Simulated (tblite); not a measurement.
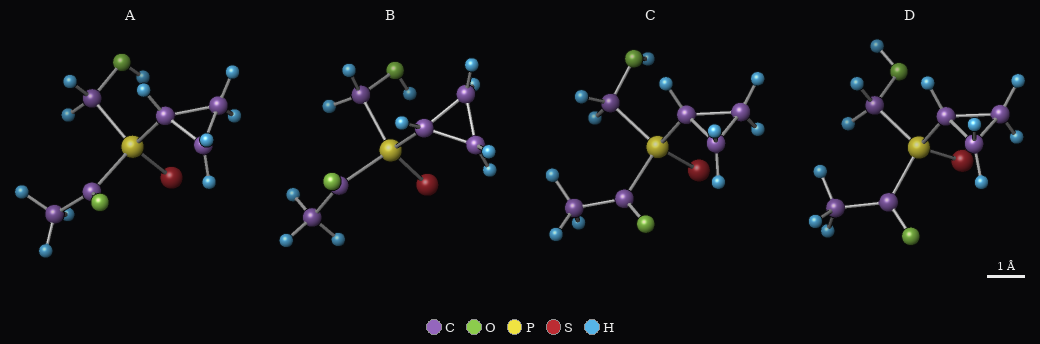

4 geometries from one relaxation of C$_{6}$H$_{11}$O$_{2}$PS, in shuffled order. Style: ball-and-stick. Shown at a tilt.

All numbers below come from GFN2-xTB geometry optimisation, gas phase in tblite 0.8.0. 

> Order the frames from highest to lowest energy.

D, C, A, B. They are steps 0, 44, 116, 247, at +2.543 eV, +0.197 eV, +0.023 eV relative to the last. An O atom moves most after the best rigid fit: 2.52 Å. Largest moves by element: O 2.52 Å, H 1.95 Å, C 1.09 Å, S 0.78 Å, P 0.32 Å. Some distances before and after: P–S 1.716 → 1.944 Å, C–P 1.782 → 1.895 Å, C–P 1.822 → 1.882 Å, C–H 1.124 → 1.079 Å. Among the angles between lasting bonds that change: C–P–C 113.1° → 102.4°, C–C–O 117.7° → 126.8°, C–C–H 111.1° → 119.3°. Groups turn about C–O by about 135°, C–P by about 80°, C–P by about 70°. After 247 geometry steps the energy has fallen by 2.543 eV.
